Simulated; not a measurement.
# RbBr: the cell at several levels of theory

Cell and atoms of RbBr (honeycomb monolayer) are relaxed in turn with PBE, r2SCAN, PBEsol, LDA and HSE06. This is a trial cell built on a prototype, not taken from a measured structure, and it needn't be the compound's ground state.

The runs shown are made with an electronic-structure code. PAW datasets, plane waves, zero pressure. The calculation is spin-unpolarised, and the structure need not be a phase that has been made.

## (1) The structure to begin with

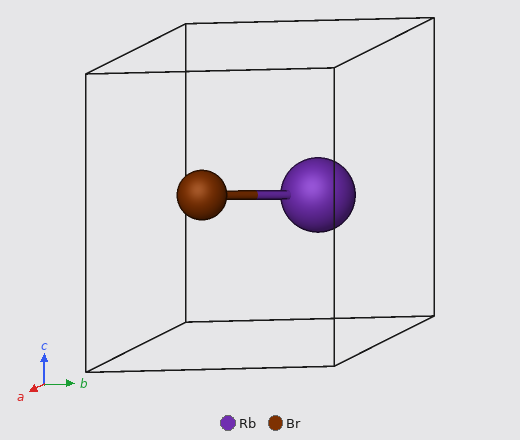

The structure, slightly off an axis: rubidium purple, bromine brown. The vacuum above and below the sheet is cut short.

The structure in full:

```cif
data_structure
_symmetry_space_group_name_H-M 'P 1'
_symmetry_Int_Tables_number 1
_cell_length_a 5.2271
_cell_length_b 5.2271
_cell_length_c 16.0000
_cell_angle_alpha 90.000
_cell_angle_beta 90.000
_cell_angle_gamma 120.000
_cell_volume 378.59
loop_
_atom_site_label
_atom_site_type_symbol
_atom_site_fract_x
_atom_site_fract_y
_atom_site_fract_z
_atom_site_occupancy
Rb1 Rb 0.33333 0.66667 0.50000 1
Br1 Br 0.66667 0.33333 0.52500 1
```
Periodic in the plane only; c spans the vacuum.

## (2) PBE: cell and atoms

input.yaml

```yaml
crystal:
  lattice:
    - [5.2270568164, 0.0, 0.0]
    - [-2.6135284082, 4.52676399, 0.0]
    - [0.0, 0.0, 16.0]
  atoms:
    - { symbol: Rb, position: [0.3333333333, 0.6666666667, 0.5] }
    - { symbol: Br, position: [0.6666666667, 0.3333333333, 0.525] }
  periodic: [true, true, false]
kpoints:
  mp_grid: { grid: [6, 6, 1] }
hamiltonian:
  xc: pbe
scf:
  occupations: { method: fermi_dirac, width: 0.02 }
relax:
  f_tol: 0.005
  cell: {}
```

What it wrote:

```text
Warning: crystal.periodic: the lattice vector that does not repeat stood 0.000° off the slab's normal, 16.000 Å along it as the deck builds it. The run solves the slab on a vector along the normal, 24.600 Å long, with every atom where it was (on the deck's vector they left 15.60 Å outside them, and the widest stretch free of ions among them is 0.40 Å). A fractional position that the run reports is one of the run's cell, which starts as this one, and not of the deck's: it goes into a deck with that cell's vectors. The slab on that cell runs as it stands in a deck that lists each atom with its symbol and moment, types crystal.periodic and leaves out crystal.checkpoint, crystal.saddle_side, crystal.structure_sha256, crystal.space_group, crystal.setting, crystal.reduce_to_primitive, crystal.supercell, crystal.defects and each atom's wyckoff. Where those keys changed the vectors of the plane, lay the indices of each lattice_plane and lattice_line anew on these rows. Along the normal they count this vector already. An outside_sphere can name other atoms there (type this run's as sites). In the order of the run's atom list the slab is: crystal.lattice: [[5.2270568164, 0.0, 0.0], [-2.6135284082, 4.52676399, 0.0], [0.0, -0.0, 24.6]]; position: [0.3333333332999999, 0.6666666666999999, 0.32520325203252026]; position: [0.6666666666999999, 0.33333333329999987, 0.3414634146341463];
crystal.periodic: the lattice vector that does not repeat stood 0.000° off the slab's normal, 16.000 Å along it as the deck builds it. The run solves the slab on a vector along the normal, 24.600 Å long, with every atom where it was (on the deck's vector they left 15.60 Å outside them, and the widest stretch free of ions among them is 0.40 Å). A fractional position that the run reports is one of the run's cell, which starts as this one, and not of the deck's: it goes into a deck with that cell's vectors. The slab on that cell runs as it stands in a deck that lists each atom with its symbol and moment, types crystal.periodic and leaves out crystal.checkpoint, crystal.saddle_side, crystal.structure_sha256, crystal.space_group, crystal.setting, crystal.reduce_to_primitive, crystal.supercell, crystal.defects and each atom's wyckoff. Where those keys changed the vectors of the plane, lay the indices of each lattice_plane and lattice_line anew on these rows. Along the normal they count this vector already. An outside_sphere can name other atoms there (type this run's as sites). In the order of the run's atom list the slab is: crystal.lattice: [[5.2270568164, 0.0, 0.0], [-2.6135284082, 4.52676399, 0.0], [0.0, -0.0, 24.6]]; position: [0.3333333332999999, 0.6666666666999999, 0.32520325203252026]; position: [0.6666666666999999, 0.33333333329999987, 0.3414634146341463];
Engine: dft, x86_64-unknown-linux-gnu
Pseudopotentials: kind: paw
Pseudopotential: Rb, paw, valence charge 9, recommended cutoff 420 eV (normal), Rb.paw
Pseudopotential: Br, paw, valence charge 7, recommended cutoff 420 eV (normal), Br.paw
Functional definition: PBE
  parameter kappa = 0.804
  parameter beta = 0.06672455060314922
  exchange = pbe_x(kappa = kappa, mu = beta*pi^2/3)
  correlation = pbe_c(beta = beta)
Crystal: 2 atoms, lattice volume = 582.077 Å³
Basis set: ecut = 420 eV, 11369 PW (Γ), exchange–correlation on 72×72×360 points (8 copies of the dense FFT grid, shifted against one another)
Bands: 12, of which v1, the nominal top of the filled ones, is band 8 counted from 1 (7 counted from 0)
Symmetry: 6 space group operations
Space group: P3m1 (ITA 156), of the structure as read, at distance tolerance 8.3e-5 Å
k-points: 7 of 36 (time reversal used)
Non-local potential: Rb, projectors of the file, l = 0: 3, l = 1: 2, l = 2: 2
Non-local potential: Br, projectors of the file, l = 0: 2, l = 1: 2, l = 2: 2
PAW form: soft (Blöchl's): semilocal exchange-correlation on the pseudo side does not see the compensation charge
PAW one-centre angular grid: Rb, 110 points (default); XC on 64 Gauss nodes
PAW one-centre angular grid: Br, 110 points (default); XC on 64 Gauss nodes
Initial density: superposition of atomic densities (neutral atoms: chi_scale 0, normalization atom), corrected by the library's trained network
Initial wavefunctions: pseudopotential atomic-orbital guess
Functional: x = pbe(κ = 0.804, μ = 0.2195149727645171), c = pbe(β = 0.06672455060314922)
SCF iter   1: F=—  HF=-6053.439653 eV  |F-HF|=—  |Δ(HF+E_count)|=         —  Δρ=2.40e-4  dr2=6.50e-4  ethr=1.77e-3  ⟨swp⟩=13.0  Hψ=849  notcnv=0
preconditioner: auto → Resta (q_TF=auto, 1.499 Å⁻¹)  ε∞=1.2  [insulator: Δε(μ)=4.182 eV  Ē_g=11.741 eV  σ=0.020 eV  W_gap=1.00  n_scr=40 (ndim 8)  ℏωp=5.8 eV  f_vac=0.816  D(μ)=0.00/eV (n_scr^D=0)  ε∞_Penn≈1.2  vacuum switching on, ρ_ref=1.0e-2 e/Å³]
SCF iter   2: F=—  HF=-6053.440940 eV  |F-HF|=—  |Δ(HF+E_count)|=   1.29e-3  Δρ=1.09e-4  dr2=1.26e-4  ethr=4.06e-6  ⟨swp⟩=4.1  Hψ=318  notcnv=0
SCF iter   3: F=—  HF=-6053.441255 eV  |F-HF|=—  |Δ(HF+E_count)|=   3.15e-4  Δρ=3.18e-5  dr2=1.78e-5  ethr=7.85e-7  ⟨swp⟩=3.0  Hψ=176  notcnv=0
SCF iter   4: F=—  HF=-6053.441285 eV  |F-HF|=—  |Δ(HF+E_count)|=   2.97e-5  Δρ=1.29e-5  dr2=1.77e-6  ethr=1.11e-7  ⟨swp⟩=3.4  Hψ=174  notcnv=0
iter 5 did not close the SCF: its close was put off for the readings that it lacked (scf_convergence_deferred on its scf_iter line)
SCF iter   5: F=-6053.441286 eV  HF=-6053.441286 eV  |F-HF|=1.66e-7  |Δ(HF+E_count)|=   9.73e-7  Δρ=4.82e-6  dr2=8.51e-8  ethr=1.10e-8  ⟨swp⟩=2.9  Hψ=181  notcnv=0
SCF iter   6: F=-6053.441286 eV  HF=-6053.441286 eV  |F-HF|=3.66e-10  |Δ(HF+E_count)|=   1.81e-7  Δρ=7.52e-7  dr2=4.19e-9  ethr=5.32e-10  ⟨swp⟩=4.1  Hψ=416  notcnv=0
SCF 1 converged in 6 iterations: F = -6053.441286 eV  dr2 = 4.19e-9
relax step   1: F+E_penalty+E_count = -6053.44128583 eV  Δ(F+E_penalty+E_count) = +0.000e0 eV  max|allowed force component| = 4.695e-2 eV/Å  Δτ_max = 0.0000 Å  P = +1.741 N/m  Ω = 582.077 Å³  fix = [c, alpha, beta]  reactions: c +0.000 N/m  (6 SCF iters, dr2 threshold 1.00e-7 eV, accepted)
Crystal: 2 atoms, lattice volume = 612.037 Å³
Basis set: ecut = 420 eV, 11921 PW (Γ), exchange–correlation on 72×72×360 points (8 copies of the dense FFT grid, shifted against one another)
Initial density: handed on by an earlier stage of this run
Initial wavefunctions: those handed on with the density
iter 1 solved again at ethr=1.99e-5 eV; its pass at ethr=3.10e-3 eV (dr2=3.18e-3 eV) is discarded
SCF iter   1: F=—  HF=-6053.545681 eV  |F-HF|=—  |Δ(HF+E_count)|=         —  Δρ=4.03e-4  dr2=3.12e-3  ethr=1.99e-5  ⟨swp⟩=3.6  Hψ=953  notcnv=0
preconditioner: auto → Resta (q_TF=auto, 1.486 Å⁻¹)  ε∞=1.2  [insulator: Δε(μ)=4.218 eV  Ē_g=11.711 eV  σ=0.020 eV  W_gap=1.00  n_scr=40 (ndim 8)  ℏωp=5.6 eV  f_vac=0.821  D(μ)=0.00/eV (n_scr^D=0)  ε∞_Penn≈1.2  vacuum switching on, ρ_ref=9.9e-3 e/Å³]
SCF iter   2: F=—  HF=-6053.545612 eV  |F-HF|=—  |Δ(HF+E_count)|=   6.90e-5  Δρ=1.80e-4  dr2=4.25e-4  ethr=1.95e-5  ⟨swp⟩=3.3  Hψ=159  notcnv=0
SCF iter   3: F=—  HF=-6053.545861 eV  |F-HF|=—  |Δ(HF+E_count)|=   2.49e-4  Δρ=5.68e-5  dr2=5.16e-5  ethr=2.65e-6  ⟨swp⟩=4.4  Hψ=191  notcnv=0
SCF iter   4: F=—  HF=-6053.545821 eV  |F-HF|=—  |Δ(HF+E_count)|=   4.06e-5  Δρ=1.69e-5  dr2=5.13e-6  ethr=3.22e-7  ⟨swp⟩=3.3  Hψ=162  notcnv=0
SCF iter   5: F=—  HF=-6053.545820 eV  |F-HF|=—  |Δ(HF+E_count)|=   5.74e-7  Δρ=6.76e-6  dr2=3.90e-7  ethr=3.21e-8  ⟨swp⟩=3.3  Hψ=162  notcnv=0
SCF iter   6: F=-6053.545820 eV  HF=-6053.545820 eV  |F-HF|=6.30e-9  |Δ(HF+E_count)|=   2.70e-8  Δρ=1.88e-6  dr2=1.42e-8  ethr=1.25e-9  ⟨swp⟩=5.1  Hψ=333  notcnv=0
SCF 2 converged in 6 iterations: F = -6053.545820 eV  dr2 = 1.42e-8
relax step   2: F+E_penalty+E_count = -6053.54582005 eV  Δ(F+E_penalty+E_count) = -1.045e-1 eV  max|allowed force component| = 3.457e-2 eV/Å  Δτ_max = 0.0106 Å  P = +1.047 N/m  Ω = 612.037 Å³  energy of the carried Pulay correction = -1.161e-4 eV  fix = [c, alpha, beta]  reactions: c +0.000 N/m  (6 SCF iters, dr2 threshold 2.00e-7 eV, accepted)
Crystal: 2 atoms, lattice volume = 671.760 Å³
Basis set: ecut = 420 eV, 13127 PW (Γ), exchange–correlation on 72×72×360 points (8 copies of the dense FFT grid, shifted against one another)
iter 1 solved again at ethr=4.81e-4 eV; its pass at ethr=3.10e-3 eV (dr2=7.69e-2 eV) is discarded
SCF iter   1: F=—  HF=-6053.666171 eV  |F-HF|=—  |Δ(HF+E_count)|=         —  Δρ=1.26e-3  dr2=7.55e-2  ethr=4.81e-4  ⟨swp⟩=1.7  Hψ=933  notcnv=0
preconditioner: auto → Resta (q_TF=auto, 1.463 Å⁻¹)  ε∞=1.2  [insulator: Δε(μ)=4.321 eV  Ē_g=11.696 eV  σ=0.020 eV  W_gap=1.00  n_scr=40 (ndim 8)  ℏωp=5.4 eV  f_vac=0.826  D(μ)=0.00/eV (n_scr^D=0)  ε∞_Penn≈1.2  vacuum switching on, ρ_ref=9.9e-3 e/Å³]
SCF iter   2: F=—  HF=-6053.649205 eV  |F-HF|=—  |Δ(HF+E_count)|=   1.70e-2  Δρ=7.89e-4  dr2=7.37e-3  ethr=4.72e-4  ⟨swp⟩=4.4  Hψ=303  notcnv=0
SCF iter   3: F=—  HF=-6053.650281 eV  |F-HF|=—  |Δ(HF+E_count)|=   1.08e-3  Δρ=2.77e-4  dr2=1.33e-3  ethr=4.61e-5  ⟨swp⟩=4.3  Hψ=212  notcnv=0
SCF iter   4: F=—  HF=-6053.651587 eV  |F-HF|=—  |Δ(HF+E_count)|=   1.31e-3  Δρ=6.30e-5  dr2=3.51e-5  ethr=8.28e-6  ⟨swp⟩=4.9  Hψ=215  notcnv=0
SCF iter   5: F=—  HF=-6053.651568 eV  |F-HF|=—  |Δ(HF+E_count)|=   1.97e-5  Δρ=2.26e-5  dr2=3.86e-6  ethr=2.19e-7  ⟨swp⟩=3.7  Hψ=200  notcnv=0
SCF iter   6: F=-6053.651567 eV  HF=-6053.651567 eV  |F-HF|=2.55e-8  |Δ(HF+E_count)|=   2.74e-7  Δρ=3.32e-6  dr2=8.02e-8  ethr=1.25e-9  ⟨swp⟩=4.1  Hψ=422  notcnv=0
SCF 3 converged in 6 iterations: F = -6053.651567 eV  dr2 = 8.02e-8
relax step   3: F+E_penalty+E_count = -6053.65156732 eV  Δ(F+E_penalty+E_count) = -1.057e-1 eV  max|allowed force component| = 8.579e-3 eV/Å  Δτ_max = 0.1761 Å  P = +0.213 N/m  Ω = 671.760 Å³  energy of the carried Pulay correction = -3.312e-4 eV  fix = [c, alpha, beta]  reactions: c +0.000 N/m  (6 SCF iters, dr2 threshold 2.00e-7 eV, accepted)
Crystal: 2 atoms, lattice volume = 688.654 Å³
Basis set: ecut = 420 eV, 13487 PW (Γ), exchange–correlation on 72×72×360 points (8 copies of the dense FFT grid, shifted against one another)
iter 1 solved again at ethr=3.62e-5 eV; its pass at ethr=3.10e-3 eV (dr2=5.79e-3 eV) is discarded
SCF iter   1: F=—  HF=-6053.656083 eV  |F-HF|=—  |Δ(HF+E_count)|=         —  Δρ=3.27e-4  dr2=5.82e-3  ethr=3.62e-5  ⟨swp⟩=3.1  Hψ=900  notcnv=0
preconditioner: auto → Resta (q_TF=auto, 1.457 Å⁻¹)  ε∞=1.2  [insulator: Δε(μ)=4.239 eV  Ē_g=11.781 eV  σ=0.020 eV  W_gap=1.00  n_scr=40 (ndim 8)  ℏωp=5.3 eV  f_vac=0.822  D(μ)=0.00/eV (n_scr^D=0)  ε∞_Penn≈1.2  vacuum switching on, ρ_ref=1.0e-2 e/Å³]
SCF iter   2: F=—  HF=-6053.655208 eV  |F-HF|=—  |Δ(HF+E_count)|=   8.74e-4  Δρ=2.00e-4  dr2=4.82e-4  ethr=3.62e-5  ⟨swp⟩=3.6  Hψ=181  notcnv=0
SCF iter   3: F=—  HF=-6053.655481 eV  |F-HF|=—  |Δ(HF+E_count)|=   2.73e-4  Δρ=7.97e-5  dr2=9.44e-5  ethr=3.01e-6  ⟨swp⟩=2.9  Hψ=159  notcnv=0
SCF iter   4: F=—  HF=-6053.655457 eV  |F-HF|=—  |Δ(HF+E_count)|=   2.42e-5  Δρ=3.00e-5  dr2=6.96e-6  ethr=5.90e-7  ⟨swp⟩=3.1  Hψ=177  notcnv=0
SCF iter   5: F=—  HF=-6053.655455 eV  |F-HF|=—  |Δ(HF+E_count)|=   1.97e-6  Δρ=7.37e-6  dr2=2.90e-7  ethr=4.35e-8  ⟨swp⟩=2.9  Hψ=169  notcnv=0
SCF iter   6: F=-6053.655455 eV  HF=-6053.655455 eV  |F-HF|=1.98e-8  |Δ(HF+E_count)|=   2.30e-7  Δρ=1.63e-6  dr2=3.59e-8  ethr=6.58e-10  ⟨swp⟩=5.3  Hψ=336  notcnv=0
SCF 4 converged in 6 iterations: F = -6053.655455 eV  dr2 = 3.59e-8
relax step   4: F+E_penalty+E_count = -6053.65545499 eV  Δ(F+E_penalty+E_count) = -3.888e-3 eV  max|allowed force component| = 2.855e-2 eV/Å  Δτ_max = 0.0507 Å  P = +0.016 N/m  Ω = 688.654 Å³  energy of the carried Pulay correction = -3.884e-4 eV  fix = [c, alpha, beta]  reactions: c +0.000 N/m  (6 SCF iters, dr2 threshold 1.05e-7 eV, accepted)
Crystal: 2 atoms, lattice volume = 690.141 Å³
Basis set: ecut = 420 eV, 13511 PW (Γ), exchange–correlation on 72×72×360 points (8 copies of the dense FFT grid, shifted against one another)
iter 1 solved again at ethr=1.56e-5 eV; its pass at ethr=3.10e-3 eV (dr2=2.49e-3 eV) is discarded
SCF iter   1: F=—  HF=-6053.656977 eV  |F-HF|=—  |Δ(HF+E_count)|=         —  Δρ=1.93e-4  dr2=2.33e-3  ethr=1.56e-5  ⟨swp⟩=3.3  Hψ=782  notcnv=0
preconditioner: auto → Resta (q_TF=auto, 1.457 Å⁻¹)  ε∞=1.2  [insulator: Δε(μ)=4.233 eV  Ē_g=11.792 eV  σ=0.020 eV  W_gap=1.00  n_scr=40 (ndim 8)  ℏωp=5.3 eV  f_vac=0.820  D(μ)=0.00/eV (n_scr^D=0)  ε∞_Penn≈1.2  vacuum switching on, ρ_ref=1.0e-2 e/Å³]
SCF iter   2: F=—  HF=-6053.656550 eV  |F-HF|=—  |Δ(HF+E_count)|=   4.27e-4  Δρ=1.39e-4  dr2=2.18e-4  ethr=1.46e-5  ⟨swp⟩=4.4  Hψ=175  notcnv=0
SCF iter   3: F=—  HF=-6053.656637 eV  |F-HF|=—  |Δ(HF+E_count)|=   8.70e-5  Δρ=4.24e-5  dr2=3.57e-5  ethr=1.36e-6  ⟨swp⟩=2.7  Hψ=167  notcnv=0
SCF iter   4: F=—  HF=-6053.656543 eV  |F-HF|=—  |Δ(HF+E_count)|=   9.36e-5  Δρ=1.18e-5  dr2=1.05e-6  ethr=2.23e-7  ⟨swp⟩=3.4  Hψ=173  notcnv=0
SCF iter   5: F=-6053.656544 eV  HF=-6053.656544 eV  |F-HF|=1.42e-8  |Δ(HF+E_count)|=   9.59e-7  Δρ=1.85e-6  dr2=2.89e-8  ethr=3.18e-10  ⟨swp⟩=4.7  Hψ=443  notcnv=0
SCF 5 converged in 5 iterations: F = -6053.656544 eV  dr2 = 2.89e-8
relax step   5: F+E_penalty+E_count = -6053.65654419 eV  Δ(F+E_penalty+E_count) = -1.089e-3 eV  max|allowed force component| = 3.143e-3 eV/Å  Δτ_max = 0.0333 Å  P = +0.004 N/m  Ω = 690.141 Å³  energy of the carried Pulay correction = -3.933e-4 eV  fix = [c, alpha, beta]  reactions: c +0.000 N/m  (5 SCF iters, dr2 threshold 5.10e-8 eV, accepted)
Basis set: ecut = 420 eV, 13511 PW (Γ), exchange–correlation on 80×80×360 points (8 copies of the dense FFT grid, shifted against one another)
Initial wavefunctions: pseudopotential atomic-orbital guess (no wavefunctions were taken with the density)
iter 1 solved again at ethr=4.90e-7 eV; its pass at ethr=3.10e-3 eV (dr2=7.84e-5 eV) is discarded
SCF iter   1: F=—  HF=-6053.657133 eV  |F-HF|=—  |Δ(HF+E_count)|=         —  Δρ=2.32e-5  dr2=4.52e-7  ethr=4.90e-7  ⟨swp⟩=4.7  Hψ=1155  notcnv=0
preconditioner: auto → Resta (q_TF=auto, 1.457 Å⁻¹)  ε∞=1.2  [insulator: Δε(μ)=4.213 eV  Ē_g=11.771 eV  σ=0.020 eV  W_gap=1.00  n_scr=40 (ndim 8)  ℏωp=5.3 eV  f_vac=0.819  D(μ)=0.00/eV (n_scr^D=0)  ε∞_Penn≈1.2  vacuum switching on, ρ_ref=1.0e-2 e/Å³]
SCF iter   2: F=—  HF=-6053.656946 eV  |F-HF|=—  |Δ(HF+E_count)|=   1.87e-4  Δρ=1.19e-5  dr2=1.07e-7  ethr=2.83e-9  ⟨swp⟩=3.1  Hψ=179  notcnv=0
SCF iter   3: F=—  HF=-6053.656948 eV  |F-HF|=—  |Δ(HF+E_count)|=   1.73e-6  Δρ=1.48e-6  dr2=1.81e-8  ethr=6.71e-10  ⟨swp⟩=2.0  Hψ=140  notcnv=0
SCF iter   4: F=—  HF=-6053.656948 eV  |F-HF|=—  |Δ(HF+E_count)|=   3.58e-8  Δρ=2.79e-7  dr2=4.12e-10  ethr=1.13e-10  ⟨swp⟩=2.1  Hψ=134  notcnv=0
SCF iter   5: F=—  HF=-6053.656948 eV  |F-HF|=—  |Δ(HF+E_count)|=  2.67e-10  Δρ=1.24e-7  dr2=3.83e-11  ethr=2.58e-12  ⟨swp⟩=3.1  Hψ=159  notcnv=0
SCF iter   6: F=-6053.656948 eV  HF=-6053.656948 eV  |F-HF|=3.37e-11  |Δ(HF+E_count)|=  3.87e-10  Δρ=2.84e-8  dr2=6.37e-12  ethr=1.00e-12  ⟨swp⟩=11.7  Hψ=600  notcnv=0
SCF 6 converged in 6 iterations: F = -6053.656948 eV  dr2 = 6.37e-12
relax step   6: F+E_penalty+E_count = -6053.65694825 eV  Δ(F+E_penalty+E_count) = -4.041e-4 eV  max|allowed force component| = 3.150e-3 eV/Å  Δτ_max = 0.0000 Å  P = +0.007 N/m  Ω = 690.141 Å³  fix = [c, alpha, beta]  reactions: c +0.000 N/m  stress off target by 6.95e-3 N/m on what of the cell is left free  SCF on the basis re-selected at this cell (its energy is not comparable with the rows above)  (6 SCF iters)
basis re-selected at this cell: Δ(F+E_penalty+E_count) = -4.041e-4 eV, ΔP = +0.003 N/m vs the last step (what re-selecting the basis moved, of the pressure what is left beyond the Pulay correction that the steps carried, after the strain that the cell walked since its last selection, with what the two solves' SCF thresholds leave and, on support functions, any second-order correction that the steps lacked; it is no measure of the basis error at this ecutwfc). The dense FFT grid was sized anew with the basis: this SCF ran on 40×40×180 points, the steps before it on 36×36×180, so part of this shift can come from that change (see relax.cell in the input reference). This SCF's stress stands 6.95e-3 N/m from its target on what of the cell is left free (relax.cell.stress_2d_tol is 5.00e-2 N/m) and its largest allowed force component is 3.15e-3 eV/Å (relax.f_tol is 5.00e-3 eV/Å): within both
SCF converged after 6 iterations
Free energy (F): -6053.656948 eV
Harris-Foulkes:  -6053.656948 eV  (|F-HF|=3.37e-11)
Internal energy: -6053.656948 eV  (E = F + TS)
E sigma→0 (E₀):  -6053.656948 eV
Fermi energy:    -3.604430 eV
--- Per-component energies (eV) ---
  E_band       = -221.660651
  E_kinetic    = 326.349933
  E_local      = -5424.380812  (includes V_loc(G=0)·N_el)
  E_nonlocal   = 243.210109
  E_hartree    = 2461.445917
  E_xc         = -395.739103
  E_vxc        = -241.244613  (∫ρ·V_xc dr)
  E_paw        = -4864.552803  (= ΣΔE_a)
  E_vpaw       = -48.487134  (= ΣTr[D̂ρ^β])
  E_aug_tail   = -0.000001  (compensation charges beyond the density's cutoff)
  E_ewald      = 1600.009811
  E_smearing   = -0.000000  (= −TS)
  E_closure    = 0.000000  (closes the sum)
  Σ components = -6053.656948   (vs F -6053.656948, Δ=0.00e0)
--- Forces (eV/Å), atoms counted from 1 ---
  atom   1  Rb    -0.00000000     0.00000000    -0.00315081
  atom   2  Br     0.00000000    -0.00000000     0.00315006
  max |Σ_I F_I| component: 7.47e-7 eV/Å
--- 2D stress c σ (N/m, compression-positive) ---
        0.006953       0.000000       0.000000
        0.000000       0.006953       0.000000
        0.000000       0.000000       0.000000
  P = ½ c Tr σ = 0.0070 N/m
--- Band table (eV; the first three rows and the last of 7) ---
  k-point 0: bands = ["-30.8038", "-17.6339", "-14.9935", "-14.8777", "-14.8777", "-5.9400", "-5.9400", "-5.7440", "-1.5310 (-1.5311°)", "-0.3197 (-0.3259°)", "0.2101", "0.6378"]
  k-point 1: bands = ["-30.8035", "-17.6528", "-14.9924", "-14.8811", "-14.8470", "-5.9942", "-5.9073", "-5.7461", "-1.2670 (-1.2670°)", "-0.1835 (-0.1885°)", "0.4133", "0.7872"]
  k-point 2: bands = ["-30.8030", "-17.6896", "-14.9904", "-14.8880", "-14.7868", "-6.0857", "-5.8405", "-5.7501", "-0.6150 (-0.6150°)", "0.1899 (0.1878°)", "0.9176", "1.0505"]
  k-point 6: bands = ["-30.8025", "-17.7161", "-14.9889", "-14.9056", "-14.7301", "-6.1083", "-5.8245", "-5.7524", "0.2636 (0.2636°)", "0.4182 (0.4182°)", "0.5981", "1.1526"]
  ° read free of the cell's end (the report's vacuum.weakly_bound_levels)
--- Relaxed structure (5 steps of the walk, 5 accepted, 1 SCFs on fresh bases) ---
  F+E_penalty+E_count = -6053.65694825 eV   max|allowed force component| = 3.150e-3 eV/Å   (the final SCF, on the basis selected at the relaxed cell)
  cell:  # Å, volume = 690.1411 Å³
    - [5.691622483719998, 1.2860752186101258e-33, -4.298389680318428e-96]
    - [-2.845811241859999, 4.929089659652201, 1.1374564481326382e-96]
    - [-2.0229431179011896e-95, -5.498136085459914e-96, 24.6]
  atoms:
    - { symbol: Rb, position: [0.3333333333333332, 0.6666666666666666, 0.3334999603804535] }
    - { symbol: Br, position: [0.6666666666666666, 0.3333333333333333, 0.3331667062862132] }
```

Run time: 7.7 s. Hardware: 1 × NVIDIA H100 80GB HBM3 with 2 threads of AMD EPYC 7R13 (Zen 3), shared host; peak host memory 1.4 GiB.

The steps:

| step | energy change (meV/atom) | largest force (eV/Å) | area (Å²/atom) |
| --- | --- | --- | --- |
| 1 | 0.0 | 0.0469 | 11.831 |
| 2 | -52.3 | 0.0346 | 12.440 |
| 3 | -105.1 | 0.0086 | 13.654 |
| 4 | -107.1 | 0.0286 | 13.997 |
| 5 | -107.6 | 0.0031 | 14.027 |
| 6 | -107.8 | 0.0032 | 14.027 |

The table lists every geometry solved, with passes on a fresh basis, whose energies don't compare exactly with the rows above.

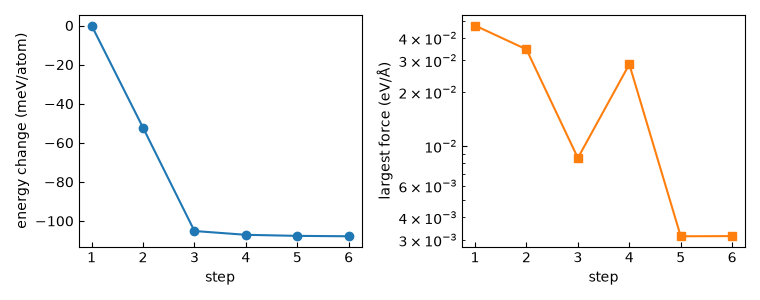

Energy and largest force along the relaxation.

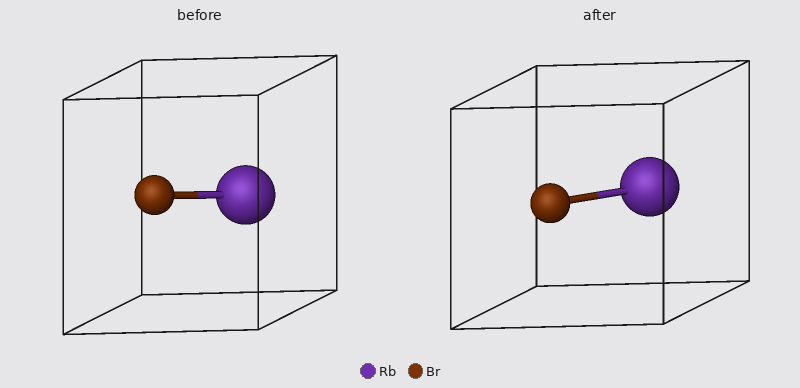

Start and end of the relaxation side by side.

```
                       before   after    change
                a (Å)   5.227   5.692   +8.89 %
       area (Å²/atom)  11.831  14.027  +18.57 %
shortest distance (Å)   3.044   3.286   +7.94 %
        thickness (Å)   0.400   0.008  -0.392 Å
```

[end of part 1 of 2]
